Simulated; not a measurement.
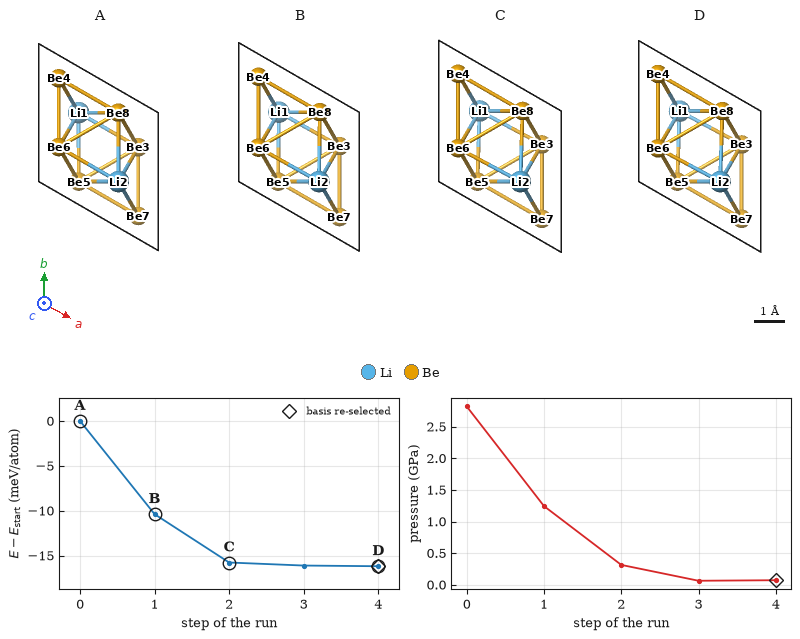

Frames of a relaxation of solid LiBe₃ (built on the Ni3Sn (D0_19)_194 type) (coarse preliminary run), marked on the history of the run. A ball-and-stick model of the cell of the calculation, seen along the c axis.

Case: Ni3Sn (D0_19) type (P6_3/mmc, No. 194).

Computed with an electronic-structure code, DFT PBE, scalar-relativistic, plane waves, PAW. Set-up: plane-wave cutoff 420 eV; k-point mesh 6 × 6 × 4; occupations gaussian; smearing width 0.1 eV; no spin polarisation; cell and atoms relaxed; force threshold 0.04 eV/Å; at most 70 steps.

What happens along the run?

After 3 accepted moves (4 points after the start) the energy has fallen by 16.2 meV per atom. Largest force component: 0.47 eV/Å at the start, 0.025 eV/Å at the end. Pressure: 2.82 GPa at the start and 0.07 GPa at the end. The SCF was repeated once at an unchanged geometry on a basis and grid sized afresh for the cell, which shifted the energy by 0.1 meV per atom at most. The largest moves relative to the cell, 0.078 Å, are those of Be3, Be4, Be5, Be6, Be7 and Be8. Be6 goes along [−1 −2 0]. Li stays in place. The volume changes by +4.4 %, with a = b 4.669 → 4.772 Å (+2.2 %), c 3.747 → 3.743 Å (−0.1 %). Among the contacts that change: Be3–Be5 2.330 → 2.516 Å, Be3–Be5 (another image) 2.339 → 2.257 Å, Li1–Be4 2.306 → 2.369 Å, Li1–Be3 2.334 → 2.387 Å. The space group stays P6_3/mmc (No. 194). Energy changes below include the shifts from bases selected anew. From step 0 to 1: Be atoms move most (0.03 Å), volume +2.0 %, energy −10.4 meV per atom. From step 1 to 2: Be atoms move most (0.05 Å), volume +2.1 %, energy −5.4 meV per atom. From step 2 to 4: volume +0.3 %, energy −0.4 meV per atom.

| step | E − E(0), meV/atom | largest force component, eV/Å | pressure, GPa | volume, Å³/atom | note |
| --- | --- | --- | --- | --- | --- |
| 0 | 0.00 | 0.4680 | 2.82 | 8.842 |  |
| 1 | -10.39 | 0.2420 | 1.24 | 9.015 |  |
| 2 | -15.77 | 0.0240 | 0.31 | 9.205 |  |
| 3 | -16.11 | 0.0252 | 0.06 | 9.228 |  |
| 4 | -16.19 | 0.0247 | 0.07 | 9.228 | same geometry, new basis |

Limits of the set-up: the k-point mesh may be coarse for a cell with partly filled bands.

The PBE cell relaxation behind this (8 atoms in its input) took 7.5 s of wall time on one thread of Intel Xeon 6975P-C (Granite Rapids), with a peak memory of 0.37 GiB. The command was `dft run input.yaml --threads 1 --pin off --max-ram 2560MiB --backend cpu --events-out ev --progress --plain --runs-dir out`. The host was shared with other jobs. The program was a development build.
